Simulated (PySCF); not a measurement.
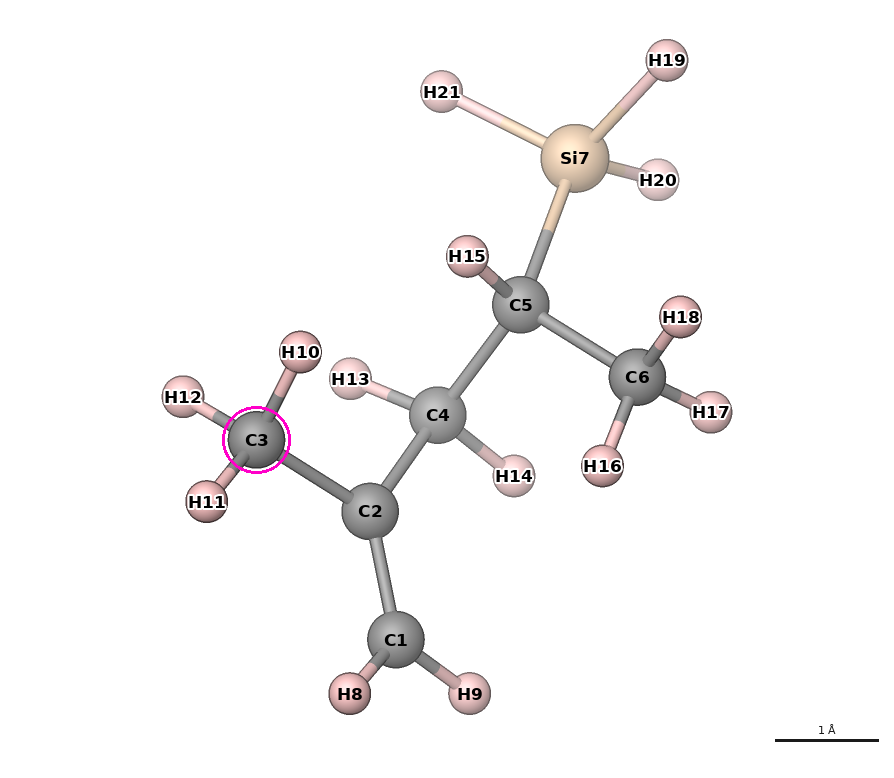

Orthographic view. Depth is shown by fading: the farther an atom, the more it takes the colour of the background. Geometry: a frame of a GFN2-xTB molecular-dynamics simulation, not a minimum.

**Which atoms are bonded to the circled atom?**

The circled atom is C3; it is bonded to C2, H10, H11, H12.

**Of C6 and H17, which is nearer the viewer?**

C6; the bond to H17 points away from the viewer, so it looks shorter than its 1.06 Å.

**What is the shortest path along bonds from the circled atom to H15?**

C3–C2–C4–C5–H15, 4 bonds; through space the two are 2.75 Å apart.

**Which atom is farthest from the viewer?**

H20, 2.4 Å behind the mean position.

Run time: the PBE0/pcSseg-1 NMR shielding run behind this (21 atoms in its input) took 88 s on one thread (processor not recorded).
